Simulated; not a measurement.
# States layer by layer in six layers of honeycomb AlN

The density of states of six layers of honeycomb AlN, projected onto the atoms of each layer (PBE-D3(BJ), 18 × 18 k-points in the plane). Symbols along the top name the layers, the dashed line is the valence edge. The brightest or darkest 1 % of values share one colour.

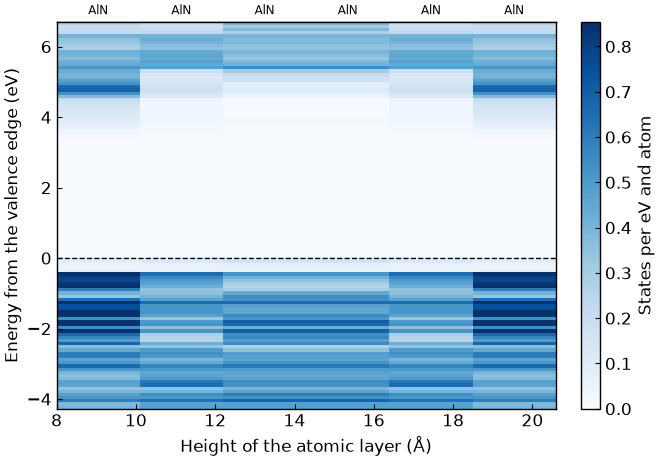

On this mesh of k-points the gap is 3.44 eV, and no layer has states in it. Whether such a sheet can be made isn't tested here.

Unless a measurement is named, the values are calculated.

Measured cost: 35 s on 2 threads of Arm Neoverse V2, shared host (SCF, bands and DOS, PBE-D3(BJ), AlN, 12 atoms, k-mesh 18×18×1, cutoff 420 eV).
